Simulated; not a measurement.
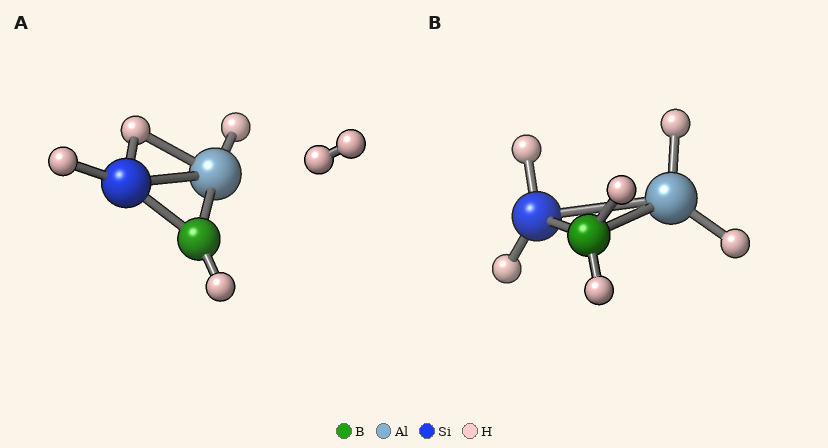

2 stationary structures of one formula. Geometries: PBE0-D4/def2-TZVP. Electronic energies: RHF-CCSD(T) (frozen core)/def2-TZVPP, without zero-point energy. No frequency run is at hand to confirm each as a minimum. Each is one conformer, not always the lowest.

### Which structure is the most stable?

B is lowest; A lies 139.9 kJ/mol above it.

Give E(B) − E(A) in kJ/mol at these levels too: PBE0-D4/def2-TZVP; B3LYP-D4/def2-TZVPP; RHF-CCSD(T) (frozen core)/def2-TZVPP; r2SCAN-D4/def2-TZVPP; PBE-D4/def2-TZVPP; ωB97M-V/def2-TZVPP; PBE0-D4/def2-TZVPP.

```
                               level  E(B) − E(A) (kJ/mol)
                   PBE0-D4/def2-TZVP                −141.4
                 B3LYP-D4/def2-TZVPP                −144.5
RHF-CCSD(T) (frozen core)/def2-TZVPP                −139.9
                r2SCAN-D4/def2-TZVPP                −136.6
                   PBE-D4/def2-TZVPP                −129.8
                  ωB97M-V/def2-TZVPP                −144.6
                  PBE0-D4/def2-TZVPP                −141.4
```

Timing: 14 timed runs behind this (inputs of 9 atoms) took 2.2 s to 2 min of wall time each (median 4.8 s), on 2 threads of Arm Neoverse V1. Among them: PBE-D4/def2-TZVPP (2 runs), 2.2 to 2.3 s each; PBE0-D4/def2-TZVP (2 runs), 17 s to 2 min each. This isn't a like-for-like benchmark. The hosts were shared, so the times are rough. The program was a development build.
